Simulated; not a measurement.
**Run report: SiNH4, frequency calculation**

The run: frequency calculation of SiNH4, multiplicity 2. Method and program: MP2/6-31G*, UHF.

The geometry was optimised with MP2/6-31G*. Figures and captions count atoms from 1; the log counts them from 0 in places.

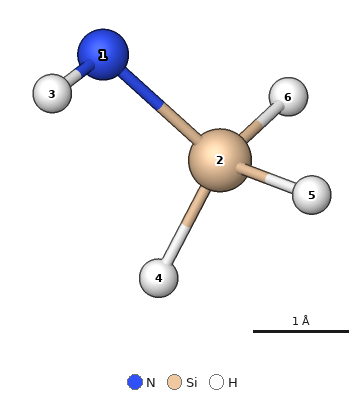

Fig. 1: The input geometry (ball-and-stick view, seen at a tilt; atoms are numbered from 1 in the order of the input). Bond lengths as drawn: H–N 1.03 Å, H–Si 1.48 to 1.49 Å and N–Si 1.78 Å.

## The input
```yaml
basis:
  gaussian:
    orbitals: "6-31G*"
crystal:
  periodic: [false, false, false]
  atoms:
    - symbol: N
      position_ang: [0.568624, -0.861573, 0.920427]
    - symbol: Si
      position_ang: [-0.207878, 0.353496, -0.118780]
    - symbol: H
      position_ang: [0.961112, -1.643090, 0.383441]
    - symbol: H
      position_ang: [-1.320973, -0.266865, -0.887125]
    - symbol: H
      position_ang: [0.781987, 0.915889, -1.076943]
    - symbol: H
      position_ang: [-0.740871, 1.438142, 0.732981]
magnetization:
  spin_polarized: true
  initial_magnetization: 1
correlation:
  method: mp2
phonons:
  temperatures: {t_min: 298.15, t_max: 298.15, t_step: 1}
```

Machine: 1 thread of Arm Neoverse N1, 112 GiB of memory available, shared host.

Launch command:
```bash
dft run input.yaml --threads 1 --pin off --max-ram 3480MiB --events-out events.jsonl --progress --plain --runs-dir runs
```

## The program's output
```
Functional definition: HF
  name "HF"
  exchange = exact_x
  correlation = 0
these checks for a lower state are left out or cut short: cluster_reference
466 factors; integrals over basis functions are off by at most 4.9e-4 eV
mean field evaluation 1: about -9403.1189 eV, gradient 1.7e1 eV
mean field evaluation 2: about -9403.1540 eV, gradient 1.7e1 eV
mean field evaluation 4: about -9405.5160 eV, gradient 2.4e0 eV
mean field evaluation 8: about -9405.6067 eV, gradient 2.5e-1 eV
mean field evaluation 16: about -9405.6083 eV, gradient 2.1e-6 eV
mean field -9405.60827543 eV, -345.6497287719 hartree, gradient 2.1e-6 eV, S^2 0.758169; 3 other end points of the search recorded, 0 dependent functions left out
6 core orbitals not correlated: weight in the atoms' cores, before any rotation towards them, 1.000 or more for the frozen orbitals, at most 0.000 for the correlated occupied ones
reference -9405.60827543 eV, -345.6497287719 hartree; 7, 6 occupied and 29, 30 virtual orbitals, 466 factors
second order -5.66672778 eV of doubles, -0.00000000 eV of singles
the calculation of the forces begins
mean field evaluation 32: about -9405.6083 eV, gradient 2.1e-6 eV
these checks for a lower state are left out or cut short: starts, cluster_reference, orbital_swaps, neighbouring_geometries, increment
466 factors; integrals over basis functions are off by at most 4.9e-4 eV
mean field -9405.60865720 eV, -345.6497428016 hartree, gradient 3.7e-6 eV, S^2 0.758167; 0 other end points of the search recorded, 0 dependent functions left out
[... from here on the field's lines of each further geometry are left out, up to the last ...]
6 core orbitals not correlated: weight in the atoms' cores, before any rotation towards them, 1.000 or more for the frozen orbitals, at most 0.000 for the correlated occupied ones
reference -9405.60794358 eV, -345.6497165764 hartree; 7, 6 occupied and 29, 30 virtual orbitals, 466 factors
second order -5.66703445 eV of doubles, -0.00000000 eV of singles
the calculation of the forces begins
these checks for a lower state are left out or cut short: starts, cluster_reference, orbital_swaps, neighbouring_geometries, increment
466 factors; integrals over basis functions are off by at most 4.9e-4 eV
mean field -9405.60855348 eV, -345.6497389899 hartree, gradient 1.9e-6 eV, S^2 0.758170; 0 other end points of the search recorded, 0 dependent functions left out
6 core orbitals not correlated: weight in the atoms' cores, before any rotation towards them, 1.000 or more for the frozen orbitals, at most 0.000 for the correlated occupied ones
reference -9405.60855348 eV, -345.6497389899 hartree; 7, 6 occupied and 29, 30 virtual orbitals, 466 factors
second order -5.66642283 eV of doubles, -0.00000000 eV of singles
the calculation of the forces begins
mean field evaluation 320: about -9405.6086 eV, gradient 1.9e-6 eV
Total energy: -9411.27500322 eV, -345.8579771769 hartree
Atom 0 at     0.568624    -0.861573     0.920427 Å, force    -0.000184     0.000411    -0.000128 eV/Å
Atom 1 at    -0.207878     0.353496    -0.118780 Å, force     0.000777    -0.001005     0.000471 eV/Å
Atom 2 at     0.961112    -1.643090     0.383441 Å, force    -0.000232     0.000460    -0.000028 eV/Å
Atom 3 at    -1.320973    -0.266865    -0.887125 Å, force     0.000066     0.000342    -0.000298 eV/Å
Atom 4 at     0.781987     0.915889    -1.076943 Å, force    -0.000216    -0.000192    -0.000355 eV/Å
Atom 5 at    -0.740871     1.438142     0.732981 Å, force    -0.000211    -0.000017     0.000338 eV/Å
Dipole moment:     0.016347    -0.081502    -0.333805 e Å
Vibrations: 42.67 582.38 656.07 770.51 929.10 972.01 997.89 1011.76 2298.59 2303.15 2357.37 3502.43 cm⁻¹, zero-point energy 1.018153 eV
Checks for a lower state left out: cluster_reference
```

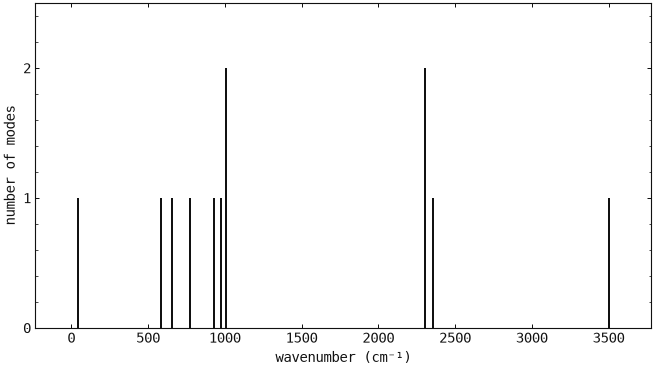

Fig. 2: Harmonic vibrational wavenumbers from the force constants; neighbouring modes closer than 16 cm⁻¹ are counted in one stick. 12 modes from 43 to 3502 cm⁻¹, none imaginary.

## Summary

- outcome: converged
- total energy: −345.857977 hartree
- SCF energy: −345.649729 hartree
- MP2 energy: −345.857977 hartree
- correlation energy: −0.208248 hartree
- basis functions: 42
- largest force: 0.001 eV/Å
- ⟨S²⟩: 0.758
- SCF solution under orbital rotations: stable
- zero-point energy: 0.037416 hartree
- wavenumbers, lowest and highest: 43 and 3502 cm⁻¹
- wall time: 37 s
- peak memory: 0.09 GiB
